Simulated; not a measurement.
Single-point calculation of AlN

- system: AlN (P6₃mc, 8 atoms in the cell)
- method: DFT, LDA, PAW with the program's default frozen-core files, scalar-relativistic, no spin polarisation

It belongs to a series of runs on one base structure; here: bulk in the slab's orientation, PAW files.

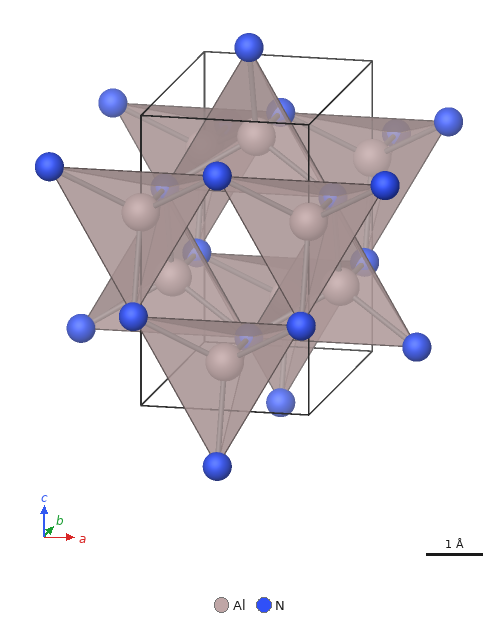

Figure 1. The structure as given in the input (polyhedral view of the cell of the calculation, seen slightly off an axis; polyhedra are completed across the faces of the cell).

Input file
```yaml
crystal:
  lattice:
    - [-1.5443422054, 2.674879164, 0.0]
    - [0.0, 0.0, 4.9432878602]
    - [4.6330266161, 2.674879164, 0.0]
  atoms:
    - { symbol: Al, position: [0.5, 0.997010684, 0.166666667] }
    - { symbol: Al, position: [0.0, 0.997010684, 0.666666667] }
    - { symbol: Al, position: [0.0, 0.497010684, 0.333333333] }
    - { symbol: Al, position: [0.5, 0.497010684, 0.833333333] }
    - { symbol: "N", position: [0.5, 0.378989316, 0.166666667] }
    - { symbol: "N", position: [0.0, 0.378989316, 0.666666667] }
    - { symbol: "N", position: [0.0, 0.878989316, 0.333333333] }
    - { symbol: "N", position: [0.5, 0.878989316, 0.833333333] }
kpoints:
  mp_grid: { grid: [10, 6, 6] }
scf:
  occupations: { method: fermi_dirac, width: 0.02 }
hamiltonian:
  xc: lda
  pseudopotentials: { kind: paw }
output:
  forces: true
  stress: true
  eigenvalues: true
  write_density: true
  write_potential: true
  elf: true
  volumetric_format: npy
```

Run on 3 threads of Arm Neoverse V2, 24 GiB of memory available, shared host.

Launched with:
```bash
dft run input.yaml --threads 3 --pin off --max-ram 8192MiB --backend cpu --events-out ev --progress --plain --runs-dir out
```

Output
```
Engine: dft, aarch64-unknown-linux-gnu
Pseudopotentials: kind: paw
Pseudopotential: Al, paw, valence charge 3, recommended cutoff 420 eV (normal), Al.paw
Pseudopotential: N, paw, valence charge 5, recommended cutoff 420 eV (normal), N.paw
Functional definition: SPW92
  exchange = slater_x
  correlation = pw_c
Crystal: 8 atoms, lattice volume = 81.681 Å³
Basis set: ecut = 420 eV, 1595 PW (Γ)
Bands: 24, of which v1, the nominal top of the filled ones, is band 16 counted from 1 (15 counted from 0)
Symmetry: 8 space group operations
Space group: P63mc (ITA 186), of the structure as read, at distance tolerance 4.3e-5 Å
k-points: 96 of 360 (time reversal used)
Non-local potential: Al, projectors of the file, l = 0: 2, l = 1: 2, l = 2: 1
Non-local potential: N, projectors of the file, l = 0: 2, l = 1: 2, l = 2: 1
PAW form: soft (Blöchl's): semilocal exchange-correlation on the pseudo side does not see the compensation charge
PAW frozen core: Al, regenerated for the run's functional, and the local potential with it (the file was generated under x = pbe(κ = 0.804, μ = 0.2195149727645171), c = pbe(β = 0.06672455060314922))
PAW frozen core: N, regenerated for the run's functional, and the local potential with it (the file was generated under x = pbe(κ = 0.804, μ = 0.2195149727645171), c = pbe(β = 0.06672455060314922))
PAW one-centre angular grid: Al, 110 points (default); XC on 64 Gauss nodes
PAW one-centre angular grid: N, 110 points (default); XC on 64 Gauss nodes
Initial density: superposition of atomic densities (neutral atoms: chi_scale 0, normalization atom), corrected by the library's trained network
Initial wavefunctions: pseudopotential atomic-orbital guess
Functional: x = slater, c = lda
SCF iter   1: F=—  HF=-3559.454406 eV  |F-HF|=—  |Δ(HF+E_count)|=         —  Δρ=9.37e-3  dr2=8.16e-2  ethr=1.77e-3  ⟨swp⟩=6.8  Hψ=12983  notcnv=0  defer=1
preconditioner: auto → none  [insulator: Δε(μ)=4.340 eV  Ē_g=13.076 eV  σ=0.020 eV  W_gap=1.00  n_scr=10 (ndim 8)  ℏωp=23.2 eV  f_vac=0.000  D(μ)=0.00/eV (n_scr^D=0)  ε∞_Penn≈4.2]
SCF iter   2: F=—  HF=-3559.429548 eV  |F-HF|=—  |Δ(HF+E_count)|=   2.49e-2  Δρ=2.54e-3  dr2=2.93e-3  ethr=2.55e-4  ⟨swp⟩=3.0  Hψ=4825  notcnv=0  defer=337
SCF iter   3: F=—  HF=-3559.428432 eV  |F-HF|=—  |Δ(HF+E_count)|=   1.12e-3  Δρ=8.54e-4  dr2=2.57e-4  ethr=9.15e-6  ⟨swp⟩=2.0  Hψ=3027  notcnv=0  defer=338
SCF iter   4: F=—  HF=-3559.428319 eV  |F-HF|=—  |Δ(HF+E_count)|=   1.12e-4  Δρ=2.10e-5  dr2=1.43e-7  ethr=8.03e-7  ⟨swp⟩=2.0  Hψ=3401  notcnv=0  defer=338
SCF iter   5: F=—  HF=-3559.428318 eV  |F-HF|=—  |Δ(HF+E_count)|=   1.86e-6  Δρ=2.86e-6  dr2=3.65e-9  ethr=4.45e-10  ⟨swp⟩=2.1  Hψ=3344  notcnv=0  defer=338
SCF iter   6: F=-3559.428318 eV  HF=-3559.428318 eV  |F-HF|=5.46e-12  |Δ(HF+E_count)|=  7.63e-10  Δρ=2.57e-7  dr2=3.10e-11  ethr=1.14e-11  ⟨swp⟩=8.8  Hψ=13221  notcnv=0
SCF 1 converged in 6 iterations: F = -3559.428318 eV  dr2 = 3.10e-11
  greatest PAW one-centre occupation: 0.782 electrons in one spin orbital (limit 2), on the N atom at site 7 (counted from 0), in its partial waves of l = 0
SCF converged after 6 iterations
Free energy (F): -3559.428318 eV
Harris-Foulkes:  -3559.428318 eV  (|F-HF|=5.46e-12)
Internal energy: -3559.428318 eV  (E = F + TS)
E sigma→0 (E₀):  -3559.428318 eV
Fermi energy:    9.315382 eV
--- Per-component energies (eV) ---
  E_band       = 58.958590
  E_kinetic    = 639.087855
  E_local      = -890.502347  (includes V_loc(G=0)·N_el)
  E_nonlocal   = 230.555355
  E_hartree    = 305.245397
  E_xc         = -403.358829
  E_vxc        = -431.571137  (∫ρ·V_xc dr)
  E_paw        = -2248.439501  (= ΣΔE_a)
  E_vpaw       = -99.102251  (= ΣTr[D̂ρ^β])
  E_aug_tail   = 0.000364  (compensation charges beyond the density's cutoff)
  E_ewald      = -1192.559654
  E_core_change = 0.543042  (= ΣΔE_core)
  E_smearing   = -0.000000  (= −TS)
  E_closure    = -0.000000  (closes the sum)
  Σ components = -3559.428318   (vs F -3559.428318, Δ=0.00e0)
--- Forces (eV/Å), atoms counted from 1 ---
  atom   1  Al    -0.00001598    -0.00000923     0.00002475
  atom   2  Al    -0.00001598    -0.00000923     0.00002475
  atom   3  Al     0.00001598     0.00000923     0.00002475
  atom   4  Al     0.00001598     0.00000923     0.00002475
  atom   5  N     -0.00004402    -0.00002541    -0.00002812
  atom   6  N     -0.00004402    -0.00002541    -0.00002812
  atom   7  N      0.00004402     0.00002541    -0.00002812
  atom   8  N      0.00004402     0.00002541    -0.00002812
  max |Σ_I F_I| component: 1.35e-5 eV/Å
--- Stress (GPa, compression-positive) ---
        0.009005      -0.000423      -0.000000
       -0.000423       0.009493       0.000000
       -0.000000       0.000000      -0.000889
  P = ⅓ Tr σ = 0.0059 GPa (0.059 kbar)
--- Band table (eV; the first three rows and the last of 96) ---
  k-point 0: bands = ["-8.0625", "-5.9729", "-5.7758", "-5.2320", "0.9638", "1.5295", "2.8547", "3.6779", "4.9614", "5.2696", "6.2159", "6.2159", "6.3931", "6.8743", "6.8744", "7.1023", "11.5193", "12.8374", "12.8450", "13.8394", "15.3769", "17.3860", "17.7590", "17.9610"]
  k-point 1: bands = ["-7.9698", "-6.2372", "-5.7224", "-5.1821", "1.0712", "1.7842", "3.0817", "3.2798", "5.0253", "5.6335", "5.7951", "6.0951", "6.4312", "6.4686", "6.8625", "7.0632", "11.9235", "12.9851", "13.0670", "14.2045", "15.3312", "17.3714", "17.3766", "17.6027"]
  k-point 2: bands = ["-7.6993", "-6.7537", "-5.5759", "-5.2186", "1.3887", "2.5045", "2.5603", "3.7302", "4.7714", "5.2108", "5.5935", "5.8135", "6.2088", "6.5354", "6.7970", "6.9268", "12.7506", "13.3197", "13.7422", "14.8710", "15.1484", "16.2518", "16.8770", "17.4358"]
  k-point 95: bands = ["-5.5714", "-5.5714", "-5.5714", "-5.5714", "1.3659", "1.3659", "1.3659", "1.3659", "5.5984", "5.5984", "5.5984", "5.5984", "5.7083", "5.7083", "5.7083", "5.7083", "12.3775", "12.3775", "12.3775", "12.3775", "16.3190", "16.3190", "16.3190", "16.3190"]
```

File rho_z.tsv
```
# z_ang	rho[e/angstrom^3]
# format = dft-planar-average/11
# lattice	-1.544342205	2.674879164	0.000000000
# lattice	0.000000000	0.000000000	4.943287860
# lattice	4.633026616	2.674879164	0.000000000
# sites	8
# site	13	0.000000002	1.783252777	4.928510811
# site	13	3.088684412	1.783252777	4.928510811
# site	13	1.544342204	0.891626387	2.456866881
# site	13	3.088684409	3.566505551	2.456866881
# site	7	0.000000002	1.783252777	1.873453285
# site	7	3.088684412	1.783252777	1.873453285
# site	7	1.544342204	0.891626387	4.345097215
# site	7	3.088684409	3.566505551	4.345097215
0.000000	2.062151e-1
0.148604	2.166307e-1
0.297209	2.494612e-1
0.445813	3.071072e-1
0.594418	3.797202e-1
0.743022	4.460147e-1
0.891626	4.952316e-1
1.040231	5.255160e-1
1.188835	5.354250e-1
1.337440	5.353538e-1
1.486044	5.354250e-1
1.634648	5.255160e-1
1.783253	4.952316e-1
1.931857	4.460147e-1
2.080462	3.797202e-1
2.229066	3.071072e-1
2.377670	2.494612e-1
2.526275	2.166307e-1
2.674879	2.062151e-1
2.823484	2.166307e-1
2.972088	2.494612e-1
3.120692	3.071072e-1
3.269297	3.797202e-1
3.417901	4.460147e-1
3.566506	4.952316e-1
3.715110	5.255160e-1
3.863714	5.354250e-1
4.012319	5.353538e-1
4.160923	5.354250e-1
4.309528	5.255160e-1
4.458132	4.952316e-1
4.606736	4.460147e-1
4.755341	3.797202e-1
4.903945	3.071072e-1
5.052550	2.494612e-1
5.201154	2.166307e-1
```

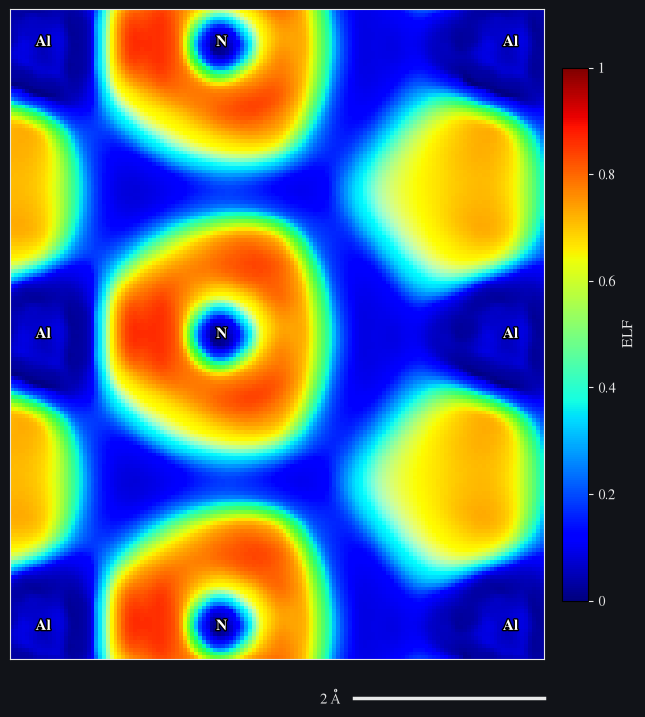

Figure 2. Electron localisation function on the (101) plane of the calculation cell. Atoms in the plane: Al and N. The fields are those of the smooth PAW valence density.

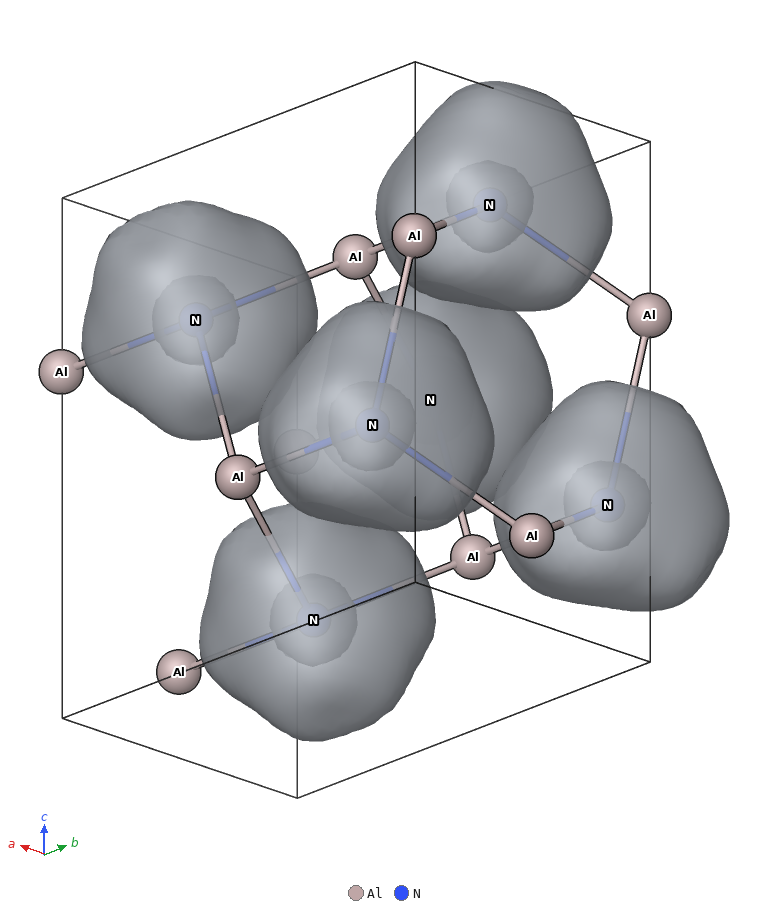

Figure 3. Isosurface of the electron localisation function at 0.65 (grey), seen at an oblique angle. Core shells and regions of very low density are left out. Sticks mark near contacts. The outline is the calculation cell. Along the contacts the grid gives the following. Al–N (1.88 Å): the ELF peaks at about 0.90 between the atoms (a shared but strongly polarised pair).

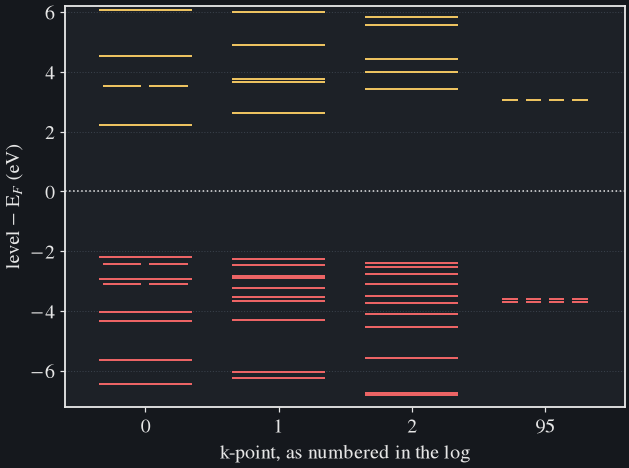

Figure 4. Kohn–Sham levels near the Fermi level (dotted) at the few k-points that the log prints; levels within 0.02 eV of each other stand side by side. Among these points the highest filled and lowest empty levels are 4.42 eV apart, which is the gap on the mesh.

Key numbers

- outcome: converged
- space group (tolerance 0.01 Å): P6₃mc (186)
- electrons treated: 32
- free energy: −3559.4283 eV
- Fermi energy: 9.315 eV
- gap on the k-point mesh: 4.42 eV
- pressure: 0.01 GPa
- largest force (length of the vector): under 0.001 eV/Å
- wall time: 5.5 s (CPU time 16 s)
- peak memory: 0.42 GiB
